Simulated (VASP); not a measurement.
# Al: a series in uniaxial stress along [001]

Wanted: the elastic response of Al to uniaxial stress along [001], with a fit that predicts a row left out.

Program: VASP 6.6.1. Level of theory: PBEsol; plane waves and PAW (Al), in the first sound run; inputs show where later runs differ. Results are calculated unless marked as measured.

## (1) Set-up

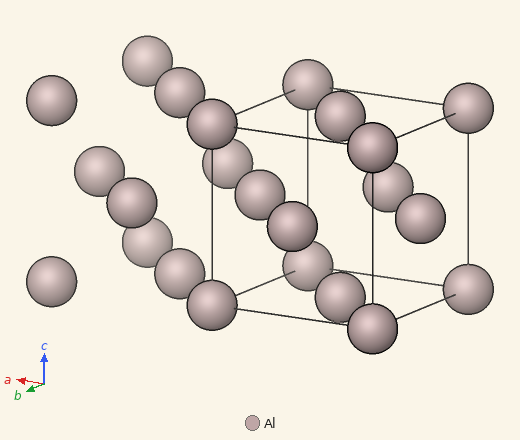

Start, viewed from a free direction; aluminium light grey. 2×1×1 cells are drawn. This picture shows the conventional cell, with its axes. Some periodic images of atoms are drawn too.

## (2) Relax the crystal, PBEsol

The series starts from the cell that this level prefers, so that zero strain is near zero stress.

This step took 2 runs in a row; the last is shown.

Level: PBEsol; plane waves and PAW (Al).

Contents of INCAR:

```
SYSTEM = Al
PREC = Accurate
ENCUT = 450
EDIFF = 1E-07
NELM = 120
ISMEAR = 1
SIGMA = 0.15
LREAL = .FALSE.
ALGO = Normal
GGA = PS
NBANDS = 7
LASPH = .TRUE.
LORBIT = 11
LWAVE = .FALSE.
LCHARG = .FALSE.
KPAR = 8
IBRION = 2
NSW = 40
ISIF = 3
EDIFFG = -0.005
POTIM = 0.4
```

Contents of POSCAR:

```
Al
1.0
    0.0000000000      2.0077469266      2.0077469266
    2.0077469266      0.0000000000      2.0077469266
    2.0077469266      2.0077469266      0.0000000000
Al
1
Direct
    0.0000000000      0.0000000000      0.0000000000
```

Contents of KPOINTS:

```
Automatic mesh
0
Gamma
25 25 25
0 0 0
```

Potentials, in the order of the species: Al (PBE family, release 64).

Run with:

```
$ mpirun -np 8 vasp_std
```

Output:

```text
[banner, memory and clock lines left out]
running    8 mpi-ranks, on    1 nodes
[...]
|                                                                             |
|           W    W    AA    RRRRR   N    N  II  N    N   GGGG   !!!           |
|           W    W   A  A   R    R  NN   N  II  NN   N  G    G  !!!           |
|           W    W  A    A  R    R  N N  N  II  N N  N  G       !!!           |
|           W WW W  AAAAAA  RRRRR   N  N N  II  N  N N  G  GGG   !            |
|           WW  WW  A    A  R   R   N   NN  II  N   NN  G    G                |
|           W    W  A    A  R    R  N    N  II  N    N   GGGG   !!!           |
|                                                                             |
|     For optimal performance we recommend to set                             |
|       NCORE = 2 up to number-of-cores-per-socket                            |
|     NCORE specifies how many cores store one orbital (NPAR=cpu/NCORE).      |
|     This setting can greatly improve the performance of VASP for DFT.       |
[...]
|     You enforced a specific xc type in the INCAR file but a different       |
|     [... a line on the potential file left out ...]
|     I HOPE YOU KNOW WHAT YOU ARE DOING!                                     |
|                                                                             |

 LDA part: xc-table for (Slater+PW92), standard interpolation
 POSCAR, INCAR and KPOINTS ok, starting setup
[...]
entering main loop
       N       E                     dE             d eps       ncg     rms          rms(c)
DAV:   1    -0.280123152137E+01   -0.28012E+01   -0.78726E+02  6601   0.201E+02
DAV:   2    -0.411372034517E+01   -0.13125E+01   -0.12895E+01  8645   0.202E+01
DAV:   3    -0.412133603733E+01   -0.76157E-02   -0.76084E-02  8785   0.168E+00
DAV:   4    -0.412135099340E+01   -0.14956E-04   -0.14957E-04  9751   0.631E-02
[...]
DAV:   9    -0.409249865607E+01    0.70905E-06   -0.33328E-07  8610   0.292E-03    0.800E-04
DAV:  10    -0.409249842947E+01    0.22660E-06   -0.37079E-09  8799   0.412E-04    0.460E-04
DAV:  11    -0.409249842704E+01    0.24307E-08   -0.83727E-11  4452   0.523E-05
   1 F= -.40924984E+01 E0= -.40925286E+01  d E =-.409250E+01
[...]
reached required accuracy - stopping structural energy minimisation
```

Run time: 3.2 s. Hardware: 8 MPI ranks of Intel Xeon 6975P-C (Granite Rapids), shared host; peak memory 1.1 GiB; 21 s of CPU time.

Lines that name or quote the potential files are left out of all logs, and their timing lines are given in words.

OUTCAR, selected parts (step 2):

```text
  Total       -0.0003737     -0.0003737     -0.0003737     -0.0000000      0.0000000      0.0000000
  in kB       -0.0369921     -0.0369921     -0.0369921     -0.0000000      0.0000000      0.0000000
  external PRESSURE =      -0.0369921 kB  Pullay stress =       0.0000000 kB

 POSITION                                       TOTAL-FORCE (eV/Angst)
 -----------------------------------------------------------------------------------
      0.00000      0.00000      0.00000         0.000000     -0.000000      0.000000
 -----------------------------------------------------------------------------------
    total drift:                                0.000000      0.000000     -0.000000

  FREE ENERGIE OF THE ION-ELECTRON SYSTEM (eV)
  ---------------------------------------------------
  free  energy   TOTEN  =        -4.0924984270 eV

  energy  without entropy=       -4.0925889665  energy(sigma->0) =       -4.09252861

 reached required accuracy - stopping structural energy minimisation

[... 3 further parts left out ...]
[key lines of the parts left out:]
E-fermi :   8.1912
```

This run gave:

```
energy(sigma→0) of the program : -4.0925 eV
stress, compression positive   : xx, yy, zz 0.00, 0.00, 0.00 GPa
volume                         : 16.187 Å³
ionic steps                    : 1
```

## (3) Strain across the axis, PBEsol

One member in full: the axis is strained by 1.5 %, and the two directions across it are strained alike until their mean stress is under 0.012 GPa or five steps are spent.

This step took 3 runs, each at a new trial strain with the atoms of the one before; the last is shown.

Level: PBEsol; plane waves and PAW (Al).

INCAR, as its differences from that of step 2:

```diff
@@ -15,7 +15,7 @@
 LCHARG = .FALSE.
-KPAR = 8
-IBRION = 2
-NSW = 40
-ISIF = 3
-EDIFFG = -0.005
-POTIM = 0.4
+KPAR = 2
+IBRION = 1
+NSW = 25
+ISIF = 2
+EDIFFG = -0.004
+POTIM = 0.3
```

Contents of POSCAR:

```
Al
1.0
    0.0000000000      1.9978189380      2.0378631300
    1.9978189380      0.0000000000      2.0378631300
    1.9978189380      1.9978189380      0.0000000000
Al
1
Direct
    0.0000000000      0.0000000000      0.0000000000
```

KPOINTS is that of step 2.

Run with:

```
$ mpirun -np 2 vasp_std
```

Output:

```text
[banner, memory and clock lines left out]
running    2 mpi-ranks, on    1 nodes
[...]
[... a notice as in an earlier step ...]

 LDA part: xc-table for (Slater+PW92), standard interpolation
 POSCAR, INCAR and KPOINTS ok, starting setup
[...]
entering main loop
       N       E                     dE             d eps       ncg     rms          rms(c)
DAV:   1    -0.272981954258E+01   -0.27298E+01   -0.77791E+02 16926   0.200E+02
DAV:   2    -0.411165162224E+01   -0.13818E+01   -0.13183E+01 22113   0.202E+01
DAV:   3    -0.412038452451E+01   -0.87329E-02   -0.87300E-02 22575   0.178E+00
DAV:   4    -0.412040095388E+01   -0.16429E-04   -0.16429E-04 25284   0.677E-02
[...]
DAV:   9    -0.409167822334E+01    0.73770E-06   -0.35027E-07 22295   0.299E-03    0.824E-04
DAV:  10    -0.409167797663E+01    0.24671E-06   -0.39175E-09 22792   0.423E-04    0.470E-04
DAV:  11    -0.409167797398E+01    0.26491E-08   -0.94471E-11 11648   0.555E-05
   1 F= -.40916780E+01 E0= -.40916730E+01  d E =-.409168E+01
 BRION: g(F)=  0.792E-64 g(S)=  0.000E+00
 reached required accuracy - stopping structural energy minimisation
```

Elapsed: 17 s, on 2 MPI ranks; peak memory 0.37 GiB.

Parts of OUTCAR (step 3):

```text
  Total        0.0000027      0.0000027     -0.1131164      0.0000000      0.0000000      0.0000000
  in kB        0.0002673      0.0002673    -11.1408645      0.0000000      0.0000000      0.0000000
  external PRESSURE =      -3.7134433 kB  Pullay stress =       0.0000000 kB

 POSITION                                       TOTAL-FORCE (eV/Angst)
 -----------------------------------------------------------------------------------
      0.00000      0.00000      0.00000        -0.000000     -0.000000      0.000000
 -----------------------------------------------------------------------------------
    total drift:                                0.000000      0.000000     -0.000000

  FREE ENERGIE OF THE ION-ELECTRON SYSTEM (eV)
  ---------------------------------------------------
  free  energy   TOTEN  =        -4.0916779740 eV

  energy  without entropy=       -4.0916629898  energy(sigma->0) =       -4.09167298

[... 1 part as in an earlier step ...]

[... 3 further parts left out ...]
[key lines of the parts left out:]
E-fermi :   8.1306
```

Read from the output:

| Item | Value |
| --- | --- |
| energy(sigma→0) of the program | -4.0917 eV |
| stress, compression positive | xx, yy, zz 0.00, 0.00, -1.11 GPa |
| ionic steps | 1 |

## (4) The table

The other members went through these steps as far as the tables show, with the same cutoff and, step by step, the same mesh; 14 runs are not shown. The session took 0.15 core hours (wall time by ranks) on a shared machine.

```
strain along the axis (%)  strain across the axis (%)  stress along the axis, tension positive (GPa)  energy above the unstrained row (meV/atom)
                   -2.000                       0.700                                         -1.659                                       1.533
                   -1.500                       0.525                                         -1.193                                       0.808
                   -1.000                       0.350                                              ?                                           ?
                   -0.500                       0.175                                         -0.351                                       0.083
                        0                       0.000                                          0.004                                       0.000
                    0.500                      -0.175                                          0.366                                       0.098
                    1.000                      -0.341                                          0.730                                       0.397
                    1.500                      -0.494                                          1.114                                       0.856
                    2.000                      -0.639                                          1.556                                       1.508
```

## (5) A fit to the known rows

A least-squares parabola through the 8 rows shown, with e the strain in %: stress = − 0.01365 e² + 0.7853 e − 0.003326 (GPa), r.m.s. residual 0.032 GPa.

For the withheld row, e = -1, the fit gives -0.802 GPa.

## (6) The withheld row

The calculation gives -0.746 GPa, so the prediction is 0.056 GPa too low, within twice the residual of the fit.

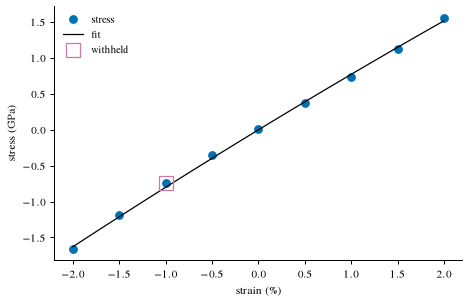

The rows, the fit and the withheld row.

Slopes at zero strain, from cubics through all rows: strain ratio -0.349, stress over strain 72 GPa.

## (7) Summary of results

* error of the predicted stress: -0.056 GPa
* Poisson ratio: 0.349
* Young's modulus along the axis: 72 GPa

As a check, the curvature of the energy gives 71 GPa for the same modulus (energy per volume = E/2 × strain²), 2 % from the slope of the stress. These are static values: temperature and zero-point motion are left out. In a metal the slopes also depend on mesh and smearing, which were held through the series.

[Lines on the potential files, build, host, timing and source positions are cut from VASP's logs without a mark.]

[Logs are printed without paths, hosts, clocks, repeated set-up lines and the standing remarks that a program may print on its own settings, such as how far it seeks lower states.]

[Hosts, paths, dates, database ids (printed as entryN), source tags and the programs' standing remarks are cut or masked in the printed files.]

[In band tables of VASP the shares of atoms and orbitals are scaled to a sum of 1 inside the atoms' spheres.]
